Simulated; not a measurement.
## Run report: Si₂H₈, geometry relaxation

Si₂H₈, computed with RHF/def2-SVP.

The input holds or restrains some coordinates. It belongs to a series of runs on one base structure; here: pulled along the bonds that form and break, towards end B. Figures and captions count atoms from 1; the log counts them from 0 in places.

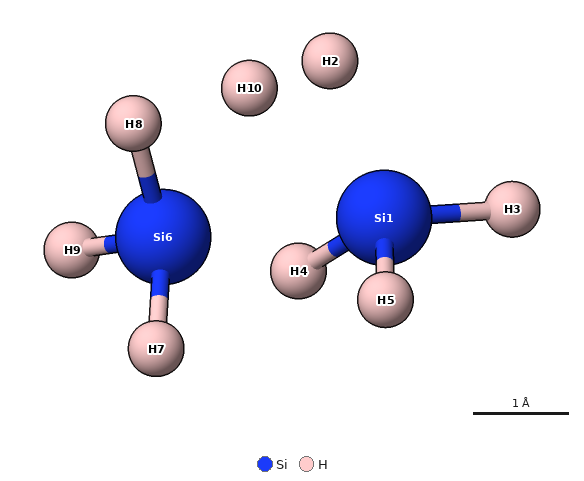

*The structure as given in the input (ball-and-stick view, seen at a tilt; atoms are numbered from 1 in the order of the input).*

Bond lengths as drawn: H–Si 1.46 Å.

### Input
```yaml
crystal:
  periodic: [false, false, false]
  atoms:
    - { symbol: Si, position_ang: [0.0, 0.0, 0.0] }
    - { symbol: H, position_ang: [0.0, 0.0, 1.81] }
    - { symbol: H, position_ang: [1.3768, 0.0, -0.4862] }
    - { symbol: H, position_ang: [-0.6877, 1.1914, -0.4862] }
    - { symbol: H, position_ang: [-0.6877, -1.1914, -0.4862] }
    - { symbol: Si, position_ang: [-2.3914, 0.0, 0.7946] }
    - { symbol: H, position_ang: [-3.1794, -0.9102, -0.0313] }
    - { symbol: H, position_ang: [-2.4426, -0.4389, 2.1861] }
    - { symbol: H, position_ang: [-2.9397, 1.3491, 0.69] }
    - { symbol: H, position_ang: [-0.9452, 0.0, 1.8966] }
basis:
  gaussian: { orbitals: def2-SVP }
hamiltonian:
  xc: hf
relax:
  f_tol: 0.15
  max_steps: 25
  restrain:
    - { distance: [0, 5], at: 2.22, k: 30.0 }
    - { distance: [9, 1], at: 0.66, k: 30.0 }
    - { distance: [0, 1], at: 2.66, k: 30.0 }
    - { distance: [9, 5], at: 2.66, k: 30.0 }
```

Hardware: 1 thread of Intel Xeon (Sapphire Rapids), 192 GiB of memory available, shared host.

Command:
```bash
dft run input.yaml --threads 1 --pin off --max-ram 2048MiB --backend cpu --events-out ev --progress --plain --runs-dir out
```

### Output
```
The last accepted step is kept in [file] (removed where the run ends without a failure and the disk answers)
Engine: dft, x86_64-unknown-linux-gnu
Functional definition: HF
  exchange = exact_x
  correlation = 0
789 factors; integrals over basis functions are off by at most 5.4e-4 eV
mean field evaluation 1: about -15836.9961 eV, gradient 1.6e1 eV
mean field evaluation 2: about -15836.9965 eV, gradient 1.6e1 eV
mean field evaluation 4: about -15838.4124 eV, gradient 1.3e0 eV
mean field evaluation 8: about -15838.4271 eV, gradient 4.0e-2 eV
mean field -15838.42712939 eV, -582.0514613337 hartree, gradient 1.9e-5 eV, S^2 0.000000; 0 other end points of the search recorded, 0 dependent functions left out
the calculation of the forces begins
reference -15838.42712939 eV, -582.0514613337 hartree; 18, 18 occupied and 58, 58 virtual orbitals, 789 factors
relax step   1: F+E_penalty+E_count = -15838.42712939 eV  Δ(F+E_penalty+E_count) = +0.000e0 eV  max|allowed force component| = 2.827e0 eV/Å  E_restraint = 24.07038651 eV  max|allowed force component, restraints' pulls added| = 2.901e1 eV/Å  Δτ_max = 0.0000 Å  (31 SCF iters, accepted)
  distance Si 0 - Si 5 = 2.5200 Å
  distance H 9 - H 1 = 0.9492 Å
  distance Si 0 - H 1 = 1.8100 Å
  distance H 9 - Si 5 = 1.8182 Å
these checks for a lower state are left out or cut short: starts, cluster_reference, orbital_swaps, neighbouring_geometries, increment
789 factors; integrals over basis functions are off by at most 6.9e-4 eV
mean field evaluation 16: about -15839.5597 eV, gradient 5.3e-3 eV
mean field -15839.55969413 eV, -582.0930823201 hartree, gradient 1.2e-5 eV, S^2 0.000000; 0 other end points of the search recorded, 0 dependent functions left out
[... from here on the field's lines of each further geometry are left out, up to the last ...]
relax step   2: F+E_penalty+E_count = -15839.55969413 eV  Δ(F+E_penalty+E_count) = -1.133e0 eV  max|allowed force component| = 2.501e0 eV/Å  E_restraint = 10.17873642 eV  max|allowed force component, restraints' pulls added| = 1.874e1 eV/Å  Δτ_max = 0.1948 Å  (32 SCF iters, accepted)
relax step   3: F+E_penalty+E_count = -15840.21328301 eV  Δ(F+E_penalty+E_count) = -6.536e-1 eV  max|allowed force component| = 5.575e0 eV/Å  E_restraint = 3.00763614 eV  max|allowed force component, restraints' pulls added| = 9.003e0 eV/Å  Δτ_max = 0.1948 Å  (27 SCF iters, accepted)
relax step   4: F+E_penalty+E_count = -15841.75363688 eV  Δ(F+E_penalty+E_count) = -1.540e0 eV  max|allowed force component| = 4.956e0 eV/Å  E_restraint = 0.50794163 eV  max|allowed force component, restraints' pulls added| = 5.479e0 eV/Å  Δτ_max = 0.1947 Å  (26 SCF iters, accepted)
relax step   5: F+E_penalty+E_count = -15843.08763333 eV  Δ(F+E_penalty+E_count) = -1.334e0 eV  max|allowed force component| = 2.589e0 eV/Å  E_restraint = 0.08327059 eV  max|allowed force component, restraints' pulls added| = 1.491e0 eV/Å  Δτ_max = 0.1995 Å  (25 SCF iters, accepted)
relax step   6: F+E_penalty+E_count = -15843.78060611 eV  Δ(F+E_penalty+E_count) = -6.930e-1 eV  max|allowed force component| = 1.458e0 eV/Å  E_restraint = 0.11968464 eV  max|allowed force component, restraints' pulls added| = 1.004e0 eV/Å  Δτ_max = 0.1951 Å  (20 SCF iters, accepted)
relax step   7: F+E_penalty+E_count = -15844.11070521 eV  Δ(F+E_penalty+E_count) = -3.301e-1 eV  max|allowed force component| = 1.354e0 eV/Å  E_restraint = 0.10858386 eV  max|allowed force component, restraints' pulls added| = 6.982e-1 eV/Å  Δτ_max = 0.1994 Å  (20 SCF iters, accepted)
relax step   8: F+E_penalty+E_count = -15844.28497298 eV  Δ(F+E_penalty+E_count) = -1.743e-1 eV  max|allowed force component| = 1.417e0 eV/Å  E_restraint = 0.08969787 eV  max|allowed force component, restraints' pulls added| = 2.949e-1 eV/Å  Δτ_max = 0.2000 Å  (23 SCF iters, accepted)
relax step   9: F+E_penalty+E_count = -15844.36707854 eV  Δ(F+E_penalty+E_count) = -8.211e-2 eV  max|allowed force component| = 1.490e0 eV/Å  E_restraint = 0.08808057 eV  max|allowed force component, restraints' pulls added| = 2.765e-1 eV/Å  Δτ_max = 0.1997 Å  (19 SCF iters, accepted)
relax step  10: F+E_penalty+E_count = -15844.43381536 eV  Δ(F+E_penalty+E_count) = -6.674e-2 eV  max|allowed force component| = 1.597e0 eV/Å  E_restraint = 0.08626876 eV  max|allowed force component, restraints' pulls added| = 4.035e-1 eV/Å  Δτ_max = 0.1949 Å  (23 SCF iters, accepted)
relax step  11: F+E_penalty+E_count = -15844.46478312 eV  Δ(F+E_penalty+E_count) = -3.097e-2 eV  max|allowed force component| = 1.332e0 eV/Å  E_restraint = 0.07681199 eV  max|allowed force component, restraints' pulls added| = 9.179e-2 eV/Å  Δτ_max = 0.1867 Å  (19 SCF iters, accepted)
relax step  12: F+E_penalty+E_count = -15844.49174731 eV  Δ(F+E_penalty+E_count) = -2.696e-2 eV  max|allowed force component| = 1.348e0 eV/Å  E_restraint = 0.15962468 eV  max|allowed force component, restraints' pulls added| = 2.056e0 eV/Å  Δτ_max = 0.1903 Å  (18 SCF iters, rejected (line search))
relax step  13: F+E_penalty+E_count = -15844.47904691 eV  Δ(F+E_penalty+E_count) = -1.426e-2 eV  max|allowed force component| = 1.337e0 eV/Å  E_restraint = 0.09055037 eV  max|allowed force component, restraints' pulls added| = 5.183e-1 eV/Å  Δτ_max = 0.0930 Å  (19 SCF iters, accepted)
relax step  14: F+E_penalty+E_count = -15844.47070779 eV  Δ(F+E_penalty+E_count) = +8.339e-3 eV  max|allowed force component| = 1.364e0 eV/Å  E_restraint = 0.07510900 eV  max|allowed force component, restraints' pulls added| = 2.656e-2 eV/Å  Δτ_max = 0.0999 Å  (19 SCF iters, accepted)
relax step  15: F+E_penalty+E_count = -15844.47017807 eV  Δ(F+E_penalty+E_count) = +5.297e-4 eV  max|allowed force component| = 1.386e0 eV/Å  E_restraint = 0.07053851 eV  max|allowed force component, restraints' pulls added| = 3.101e-1 eV/Å  Δτ_max = 0.1464 Å  (18 SCF iters, accepted)
relax step  16: F+E_penalty+E_count = -15844.47639816 eV  Δ(F+E_penalty+E_count) = -6.220e-3 eV  max|allowed force component| = 1.433e0 eV/Å  E_restraint = 0.07110960 eV  max|allowed force component, restraints' pulls added| = 2.386e-1 eV/Å  Δτ_max = 0.0981 Å  (19 SCF iters, accepted)
relax step  17: F+E_penalty+E_count = -15844.49812788 eV  Δ(F+E_penalty+E_count) = -2.173e-2 eV  max|allowed force component| = 1.471e0 eV/Å  E_restraint = 0.09017978 eV  max|allowed force component, restraints' pulls added| = 5.236e-1 eV/Å  Δτ_max = 0.1801 Å  (19 SCF iters, accepted)
relax step  18: F+E_penalty+E_count = -15844.52588783 eV  Δ(F+E_penalty+E_count) = -2.776e-2 eV  max|allowed force component| = 1.402e0 eV/Å  E_restraint = 0.07931588 eV  max|allowed force component, restraints' pulls added| = 8.236e-2 eV/Å  Δτ_max = 0.1999 Å  (23 SCF iters, accepted)
relax step  19: F+E_penalty+E_count = -15844.54739757 eV  Δ(F+E_penalty+E_count) = -2.151e-2 eV  max|allowed force component| = 1.457e0 eV/Å  E_restraint = 0.09646531 eV  max|allowed force component, restraints' pulls added| = 6.371e-1 eV/Å  Δτ_max = 0.1950 Å  (23 SCF iters, accepted)
the calculation of the forces begins
reference -15844.53622923 eV, -582.2759666118 hartree; 18, 18 occupied and 58, 58 virtual orbitals, 789 factors
relax step  20: F+E_penalty+E_count = -15844.53622923 eV  Δ(F+E_penalty+E_count) = +1.117e-2 eV  max|allowed force component| = 1.435e0 eV/Å  E_restraint = 0.07586235 eV  max|allowed force component, restraints' pulls added| = 5.306e-2 eV/Å  Δτ_max = 0.0566 Å  (19 SCF iters, accepted)
```

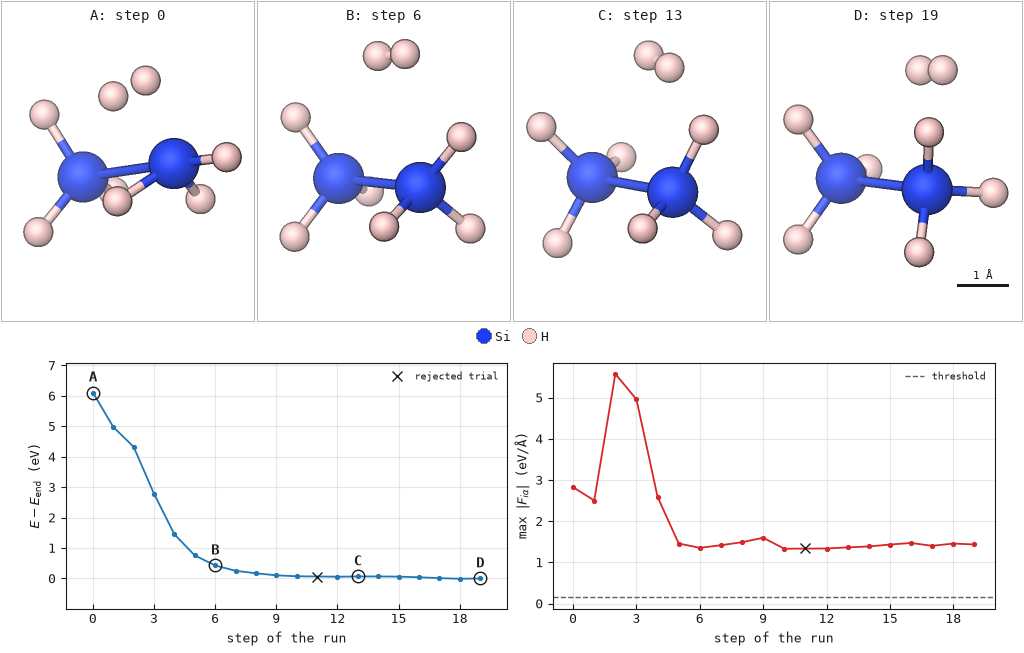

*Frames of the restrained relaxation (ball-and-stick view, seen at a tilt) above the curves, on which the letters mark them (the first geometry is step 0 here and step 1 in the log).*

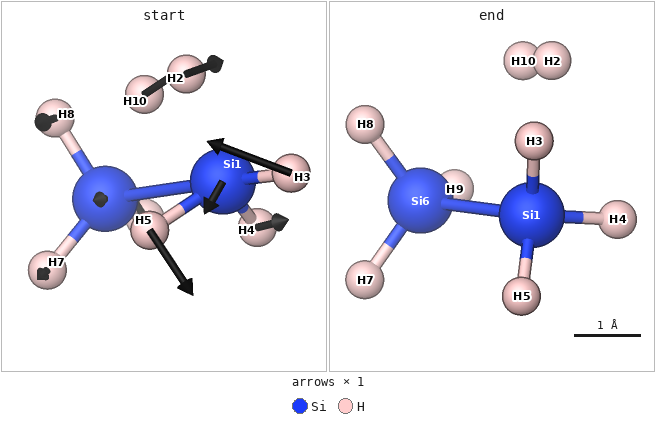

*Before (left) and after (right) the restrained relaxation, at one scale (ball-and-stick view, seen at a tilt). The black arrows give the displacements, at true length.*

After 19 geometry steps the energy has fallen by 6.109 eV. Largest force component: 2.8 eV/Å at the start, 1.4 eV/Å at the end. The line search rejected the trial step at point 11 (counted from 0) and went back. H3 moves most after the best rigid fit: 1.40 Å. Largest moves by element: H 1.40 Å, Si 0.59 Å. Among the contacts that change: Si1–Si6 2.520 → 2.268 Å, H2–H10 0.949 → 0.710 Å, Si1–H5 1.459 → 1.486 Å, Si1–H3 1.460 → 1.484 Å. New bonds form: H2–H10 (0.95 → 0.71 Å). Among the angles that change: H3–Si1–Si6 178.9° → 111.3°, H4–Si1–Si6 70.0° → 111.5°, H5–Si1–Si6 70.0° → 110.5°. (Atoms are counted from 1 in the order of the input.)

```
  distance Si 0 - Si 5 = 2.2683 Å
  distance H 9 - H 1 = 0.7103 Å
  distance Si 0 - H 1 = 2.6697 Å
  distance H 9 - Si 5 = 2.6702 Å
789 factors; integrals over basis functions are off by at most 5.7e-4 eV
mean field -15844.53622923 eV, -582.2759666118 hartree, gradient 8.8e-6 eV, S^2 0.000000; 1 other end points of the search recorded, 0 dependent functions left out
the calculation of the forces begins
reference -15844.53622923 eV, -582.2759666118 hartree; 18, 18 occupied and 58, 58 virtual orbitals, 789 factors
Total energy: -15844.53622923 eV, -582.2759666118 hartree
Atom 0 at    -0.460658    -0.217530    -0.387766 Å, force     1.230696    -0.153782    -1.052346 eV/Å
Atom 1 at     0.080252     0.844649     2.001031 Å, force     1.385116    -0.139143    -0.384143 eV/Å
Atom 2 at     0.619928    -0.928214     0.339538 Å, force    -0.008846    -0.003821     0.019109 eV/Å
Atom 3 at     0.000958     1.166666    -0.661823 Å, force    -0.032990     0.007971     0.028764 eV/Å
Atom 4 at    -0.642875    -0.901715    -1.694432 Å, force    -0.015269     0.005175    -0.005688 eV/Å
Atom 5 at    -2.396317    -0.231037     0.794696 Å, force    -1.434838    -0.105119     0.573726 eV/Å
Atom 6 at    -3.504809    -0.781093    -0.027796 Å, force    -0.000437    -0.007197     0.005407 eV/Å
Atom 7 at    -2.270738    -1.065271     2.015984 Å, force     0.014478     0.004899    -0.004745 eV/Å
Atom 8 at    -2.772907     1.144386     1.203451 Å, force    -0.011854     0.003505     0.007616 eV/Å
Atom 9 at    -0.549734     0.969161     2.304517 Å, force    -1.126056     0.387512     0.812300 eV/Å
Dipole moment:     0.022285     0.027627     0.051811 e Å
```

### Trajectory as extended XYZ (Å, eV, eV/Å), 10 of the 20 frames kept, from step=1 to step=20
```
10
Properties=species:S:1:pos:R:3:forces:R:3 step=1 energy=-15838.42713
Si    0.0000    0.0000    0.0000   -1.5199   0.1332   1.1928
H     0.0000    0.0000    1.8100    2.2039   0.0227  -0.3481
H     1.3768    0.0000   -0.4862    1.0907  -0.0040   0.2685
H    -0.6877    1.1914   -0.4862    0.9791   0.8404  -0.2239
H    -0.6877   -1.1914   -0.4862    0.9559  -0.9101  -0.0334
Si   -2.3914    0.0000    0.7946   -1.9126   0.3813   0.5604
H    -3.1794   -0.9102   -0.0313   -0.2804  -0.4281  -0.1693
H    -2.4426   -0.4389    2.1861   -1.2372  -0.3771   1.3785
H    -2.9397    1.3491    0.6900   -0.5683   0.5167   0.2012
H    -0.9452    0.0000    1.8966    0.2887  -0.1750  -2.8266
10
Properties=species:S:1:pos:R:3:forces:R:3 step=3 energy=-15840.21328
Si   -0.1997   -0.0005   -0.2426    0.7722  -0.0264   0.6230
H     0.0183    0.0016    2.1464    5.5748   0.1076   1.1841
H     1.3617    0.0004   -0.4449   -1.3134   0.0114   1.4834
H    -0.6853    1.2493   -0.5439   -0.0249   2.4994  -2.6918
H    -0.6841   -1.2503   -0.5414    0.0070  -2.5619  -2.6153
Si   -2.4528    0.0048    0.6265    1.5104   0.3486   4.4874
H    -3.2137   -0.9389   -0.0652   -1.2179  -1.0599  -1.3655
H    -2.4546   -0.4313    2.1566   -0.4535   0.2042  -1.3154
H    -2.9584    1.3683    0.6835   -0.5435   0.5271  -0.3916
H    -0.6283   -0.0033    2.1125   -4.3113  -0.0501   0.6017
10
Properties=species:S:1:pos:R:3:forces:R:3 step=5 energy=-15843.08763
Si   -0.3857   -0.0031   -0.2546    1.2489   0.0003  -0.9874
H     0.2535    0.0121    2.3539    2.5885   0.0974   0.2093
H     1.1405    0.0023   -0.2369   -0.7460   0.0281   1.2294
H    -0.6308    1.3180   -0.8609    0.0150  -0.0271  -1.2458
H    -0.6228   -1.3300   -0.8408    0.0828  -0.0910  -1.2168
Si   -2.4547    0.0007    0.7037   -0.5858   0.2499   1.3268
H    -3.2330   -0.9318   -0.1284   -0.1761   0.0204  -0.2165
H    -2.5314   -0.4395    2.1022   -0.2201  -0.1837   0.3277
H    -2.9977    1.3794    0.6429   -0.1375  -0.0258  -0.0798
H    -0.4348   -0.0081    2.4063   -2.0697  -0.0686   0.6531
10
Properties=species:S:1:pos:R:3:forces:R:3 step=7 energy=-15844.11070
Si   -0.4263   -0.0169   -0.3254    0.9941  -0.0498  -1.3535
H     0.2682    0.0378    2.2665    1.0916   0.0861   0.0518
H     0.9944    0.0245    0.1280   -0.4214   0.0224   0.3913
H    -0.5984    1.2087   -1.1627    0.1000  -0.2630  -0.2894
H    -0.5485   -1.2844   -1.1054    0.1391   0.2269  -0.2317
Si   -2.4189    0.0081    0.7741   -1.2878  -0.1005   0.5578
H    -3.2510   -0.8631   -0.1064   -0.0531   0.1225   0.0907
H    -2.5342   -0.5004    2.1657    0.0793   0.0005  -0.1089
H    -2.9830    1.3821    0.7251    0.0290  -0.0110   0.0865
H    -0.3991    0.0035    2.5280   -0.6708  -0.0341   0.8053
10
Properties=species:S:1:pos:R:3:forces:R:3 step=9 energy=-15844.36708
Si   -0.4385   -0.0777   -0.3974    1.0102  -0.1290  -1.3723
H     0.1015    0.2154    2.2150    1.1179   0.1339  -0.3687
H     0.8989    0.0556    0.2264   -0.1464   0.0178   0.1400
H    -0.5839    1.0381   -1.3758    0.0511  -0.0663  -0.0127
H    -0.4453   -1.3550   -1.1626    0.0642   0.0299   0.0010
Si   -2.3694   -0.0269    0.7904   -1.4905   0.0030   0.4622
H    -3.3584   -0.5973   -0.1688   -0.0308   0.0807   0.0458
H    -2.4598   -0.8271    2.0388    0.0965   0.0454  -0.1085
H    -2.7813    1.3808    1.0685    0.1287  -0.1492   0.0959
H    -0.4607    0.1940    2.6528   -0.8008   0.0337   1.1173
10
Properties=species:S:1:pos:R:3:forces:R:3 step=12 energy=-15844.49175 accepted=F
Si   -0.4529   -0.1472   -0.4513    1.0803  -0.0937  -1.2283
H    -0.0523    0.3881    2.1423   -0.0176   0.1792   0.5767
H     0.8013   -0.0621    0.3245    0.0566  -0.0225   0.0032
H    -0.4639    0.9812   -1.4219   -0.0100  -0.0171   0.0308
H    -0.4144   -1.4126   -1.2308   -0.0163  -0.0016   0.0018
Si   -2.3510   -0.0944    0.7861   -1.3482  -0.0348   0.4748
H    -3.4792   -0.3433   -0.1513   -0.0266   0.0025   0.0317
H    -2.3651   -1.1580    1.8189    0.0088   0.0148   0.0162
H    -2.5629    1.2247    1.4286   -0.0311  -0.0225  -0.0248
H    -0.5565    0.6234    2.6422    0.3042  -0.0044   0.1179
10
Properties=species:S:1:pos:R:3:forces:R:3 step=14 energy=-15844.47071
Si   -0.4483   -0.1526   -0.4448    1.1139  -0.1364  -1.2408
H    -0.0585    0.4755    2.1272    1.1095  -0.0871  -0.6010
H     0.8120   -0.1443    0.3321   -0.0211  -0.0169  -0.0048
H    -0.4282    1.0201   -1.3610    0.0053  -0.0190   0.0229
H    -0.4482   -1.3831   -1.2818   -0.0065   0.0266   0.0084
Si   -2.3528   -0.1002    0.7824   -1.3643  -0.0495   0.5370
H    -3.4854   -0.3970   -0.1346   -0.0031  -0.0043  -0.0007
H    -2.3470   -1.1249    1.8538    0.0039  -0.0051   0.0097
H    -2.5919    1.2332    1.3824   -0.0032   0.0028  -0.0022
H    -0.5485    0.5734    2.6317   -0.8345   0.2888   1.2715
10
Properties=species:S:1:pos:R:3:forces:R:3 step=16 energy=-15844.47640
Si   -0.4495   -0.1798   -0.4299    1.3349  -0.1480  -1.3585
H    -0.0341    0.5972    2.0963    1.2746  -0.1313  -0.6653
H     0.7998   -0.3844    0.3629   -0.2339   0.0116  -0.1196
H    -0.3140    1.1081   -1.1870   -0.0060  -0.2124   0.1459
H    -0.5279   -1.2932   -1.4328    0.0091   0.2032   0.1658
Si   -2.3611   -0.1404    0.7865   -1.4333  -0.1091   0.5879
H    -3.4968   -0.4871   -0.1120    0.0382  -0.0034   0.0183
H    -2.3246   -1.1348    1.8898    0.0050   0.0318  -0.0259
H    -2.6334    1.2023    1.3531    0.0116  -0.0167  -0.0106
H    -0.5552    0.7121    2.5606   -1.0002   0.3744   1.2621
10
Properties=species:S:1:pos:R:3:forces:R:3 step=18 energy=-15844.52589
Si   -0.4546   -0.2109   -0.4065    1.1458  -0.1386  -1.0706
H     0.0409    0.7629    2.0320    1.2923  -0.1365  -0.4577
H     0.6929   -0.7256    0.3801   -0.0229  -0.0099  -0.0190
H    -0.1303    1.1658   -0.8667    0.0116  -0.0303   0.0314
H    -0.6021   -1.0779   -1.6074    0.0051   0.0435   0.0236
Si   -2.3831   -0.2005    0.7898   -1.4023  -0.1300   0.5467
H    -3.5122   -0.6469   -0.0679    0.0004  -0.0086   0.0099
H    -2.2915   -1.1209    1.9508    0.0000   0.0076   0.0065
H    -2.7034    1.1597    1.2846   -0.0072   0.0006   0.0030
H    -0.5536    0.8944    2.3987   -1.0228   0.4024   0.9262
10
Properties=species:S:1:pos:R:3:forces:R:3 step=20 energy=-15844.53623
Si   -0.4607   -0.2175   -0.3878    1.2307  -0.1538  -1.0523
H     0.0803    0.8446    2.0010    1.3851  -0.1391  -0.3841
H     0.6199   -0.9282    0.3395   -0.0088  -0.0038   0.0191
H     0.0010    1.1667   -0.6618   -0.0330   0.0080   0.0288
H    -0.6429   -0.9017   -1.6944   -0.0153   0.0052  -0.0057
Si   -2.3963   -0.2310    0.7947   -1.4348  -0.1051   0.5737
H    -3.5048   -0.7811   -0.0278   -0.0004  -0.0072   0.0054
H    -2.2707   -1.0653    2.0160    0.0145   0.0049  -0.0047
H    -2.7729    1.1444    1.2035   -0.0119   0.0035   0.0076
H    -0.5497    0.9692    2.3045   -1.1261   0.3875   0.8123
```

### Summary

```json
{"quantity": "outcome", "value": "converged under the restraints of the input"}
{"quantity": "total energy", "value": "−15844.5362 eV"}
{"quantity": "mean-field energy", "value": "−15844.5362 eV"}
{"quantity": "largest force (length of the vector) at the end, held atoms and coordinates included", "value": "1.627 eV/Å"}
{"quantity": "wall time", "value": "16 s"}
{"quantity": "peak memory", "value": "0.14 GiB"}
```
